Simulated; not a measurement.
# Pair distribution of amorphous Ta₂O₅

Amorphous Ta₂O₅ at 7.70 g/cm³. 77 atoms were held at 3200 K for 0.7 ps with the machine-learned potential MACE-MP-0b2 and cooled to 300 K within 2.7 ps, which gives the atoms little time to settle. After that the atoms were relaxed with PBE in the fixed cell. At this density PBE finds a pressure of 2.2 GPa: the cell would rather grow. g(r) compares the number of pairs at each distance with that of a uniform spread of atoms, here smoothed by 0.05 Å.

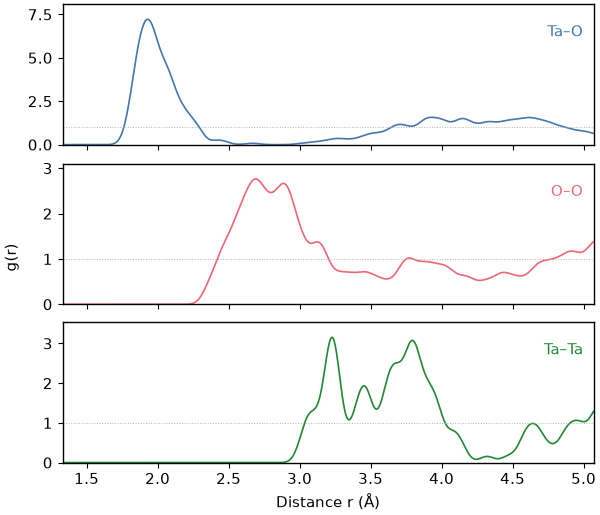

The Ta–O bonds average 2.03 Å, with a spread of 0.15 Å. Any cutoff between 2.67 and 3.01 Å counts the same neighbours: 6.05 for each Ta atom on average. Beyond 5.1 Å, half the width of the box, the cell's own copies would show.

Unless a measurement is named, the values are calculated.

The run (relaxation of atoms, PBE, Ta2O5, 77 atoms, k-mesh 1×1×1, cutoff 420 eV) took 2.9 min on 4 threads of Arm Neoverse V2, shared host.
